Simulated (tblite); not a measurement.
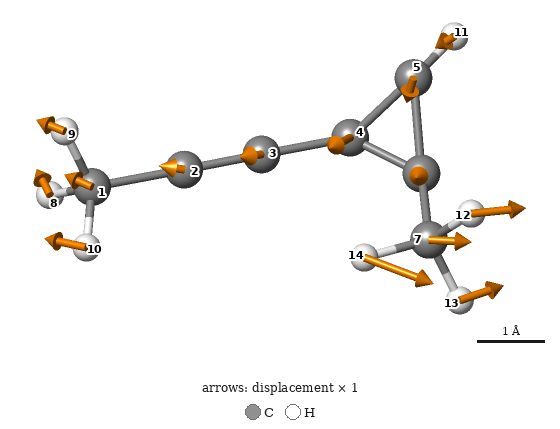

A relaxation of C7H7 (charge +1). The starting structure is drawn; orange arrows show the displacements, at their true length. The two geometries are superimposed by the best rigid fit.

Style: ball-and-stick. Shown at a tilt.

Theory: tblite, GFN2-xTB geometry optimisation, gas phase. 

### What happened in the run?

The energy falls by 263.8 kJ/mol in 70 geometry steps. The atom that moves furthest after the best rigid fit is an H atom (1.16 Å). By element the largest moves are H 1.16 Å, C 0.81 Å. Among the contacts that change: C–C 1.326 → 1.415 Å, C–C 1.430 → 1.367 Å, C–C 1.402 → 1.351 Å, C–C 1.442 → 1.395 Å. Bond angles that change, for instance: C–C–H 120.7° → 150.5°, C–C–H 118.2° → 147.9°, C–C–C 124.3° → 150.9°. Cost: 0.37 s on 1 thread of Intel(R) Xeon(R) Platinum 8375C CPU @ 2.90GHz, on a shared host.
